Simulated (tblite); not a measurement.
# Geometry relaxation, with input and output: P4

System: P4, SMILES p12p3p1p23.
Method: GFN2-xTB geometry optimisation, gas phase (tblite 0.8.0).

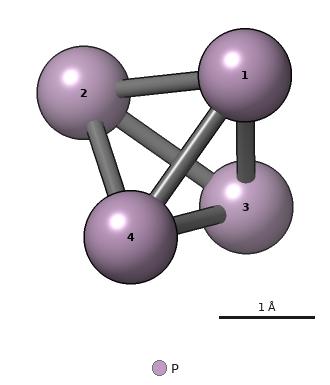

*The starting structure (ball-and-stick view, seen at a tilt; atoms are numbered from 1 in the order of the input).*

The input:
```
{"job": {"xc": "GFN2-xTB", "basis": "xTB", "kind": "relax"}, "charge": 0, "multiplicity": 1}
P      1.203400    -0.183600    -0.483100
P     -0.446900     1.165100    -0.400700
P     -0.743000    -0.923400    -0.441900
P      0.027400    -0.039000     1.234300
```

The first line tells a small driver script what to run in tblite; the rest is the geometry in Å.

Hardware: 1 CPU thread, shared host.

Run as:
```bash
OMP_NUM_THREADS=1 python <driver script> task.json out
```

The program's output:
```
step      E/eV     max force
  0    -274.43605    4.954
  1    -274.89522    0.291
  2    -274.89821    0.205
  3    -274.90053    0.027
  4    -274.90056    0.020
  5    -274.90060    0.003
```

Trajectory as extended XYZ (Å, eV, eV/Å), 6 frames, from step=0 to step=5:
```
4
Properties=species:S:1:pos:R:3:forces:R:3 step=0 energy=-274.43605
P     1.2034   -0.1836   -0.4831    3.2970  -0.0130  -1.4500
P    -0.4469    1.1651   -0.4007   -0.8860   2.7600  -1.3160
P    -0.7430   -0.9234   -0.4419   -2.8610  -2.9990  -2.1610
P     0.0274   -0.0390    1.2343    0.4510   0.2520   4.9270
4
Properties=species:S:1:pos:R:3:forces:R:3 step=1 energy=-274.89522
P     1.2505   -0.1838   -0.5038   -0.1180   0.1700   0.0170
P    -0.4596    1.2045   -0.4195    0.1430  -0.2460  -0.0620
P    -0.7838   -0.9662   -0.4728   -0.1320   0.0130  -0.1850
P     0.0339   -0.0354    1.3047    0.1070   0.0620   0.2300
4
Properties=species:S:1:pos:R:3:forces:R:3 step=2 energy=-274.89821
P     1.2489   -0.1813   -0.5037   -0.0850   0.1180   0.0230
P    -0.4576    1.2011   -0.4205    0.0950  -0.1750  -0.0470
P    -0.7859   -0.9662   -0.4756   -0.0850   0.0260  -0.1100
P     0.0355   -0.0345    1.3083    0.0750   0.0310   0.1340
4
Properties=species:S:1:pos:R:3:forces:R:3 step=3 energy=-274.90053
P     1.2457   -0.1764   -0.5029    0.0090   0.0090   0.0190
P    -0.4536    1.1940   -0.4226   -0.0100  -0.0070  -0.0190
P    -0.7897   -0.9654   -0.4804   -0.0130   0.0180   0.0110
P     0.0386   -0.0332    1.3145    0.0140  -0.0200  -0.0110
4
Properties=species:S:1:pos:R:3:forces:R:3 step=4 energy=-274.90056
P     1.2458   -0.1762   -0.5026    0.0100   0.0060   0.0150
P    -0.4537    1.1938   -0.4229   -0.0090  -0.0020  -0.0150
P    -0.7900   -0.9651   -0.4803   -0.0110   0.0130   0.0090
P     0.0389   -0.0334    1.3144    0.0100  -0.0160  -0.0080
4
Properties=species:S:1:pos:R:3:forces:R:3 step=5 energy=-274.90060
P     1.2463   -0.1757   -0.5016    0.0030   0.0000   0.0000
P    -0.4542    1.1935   -0.4239   -0.0010   0.0030  -0.0010
P    -0.7908   -0.9643   -0.4799   -0.0020  -0.0020  -0.0010
P     0.0396   -0.0344    1.3141    0.0000  -0.0010   0.0020
```

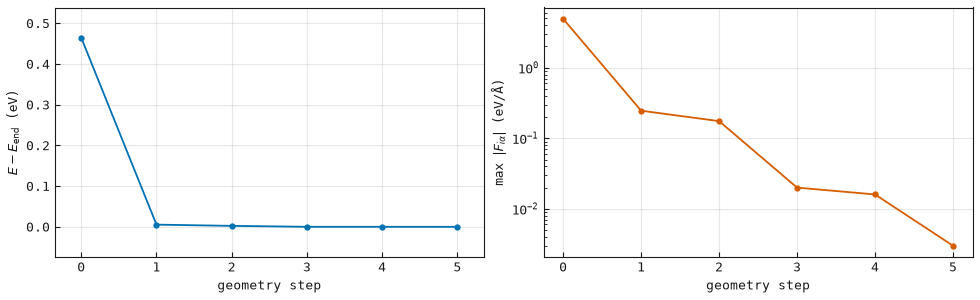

*Progress of the relaxation, step by step (steps are counted from 0).*

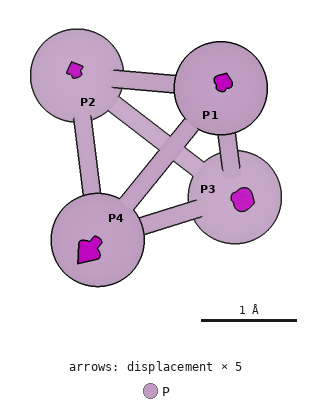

*The starting structure with the displacements as pink arrows, magnified 5 times (ball-and-stick view, seen at a tilt). The two geometries are laid on each other by the best rigid fit.*

After 5 geometry steps the energy has fallen by 0.465 eV. Largest force component: 4.9 eV/Å at the start, 0.003 eV/Å at the end. The largest move after the best rigid fit is that of P4, 0.081 Å. Distances before and after: P3–P4 2.046 → 2.185 Å, P1–P3 2.083 → 2.185 Å, P1–P4 2.086 → 2.185 Å, P2–P3 2.110 → 2.185 Å. (Atoms are counted from 1 in the order of the input.)

Summary:

| quantity | value |
| --- | --- |
| outcome | converged |
| total energy | −274.9006 eV |
| peak memory | 0.18 GiB |

Timing: the GFN2-xTB geometry optimisation behind this (4 atoms in its input) took 0.04 s (wall time) on one thread of AMD EPYC 9R14. The machine was shared, so the time is rough.
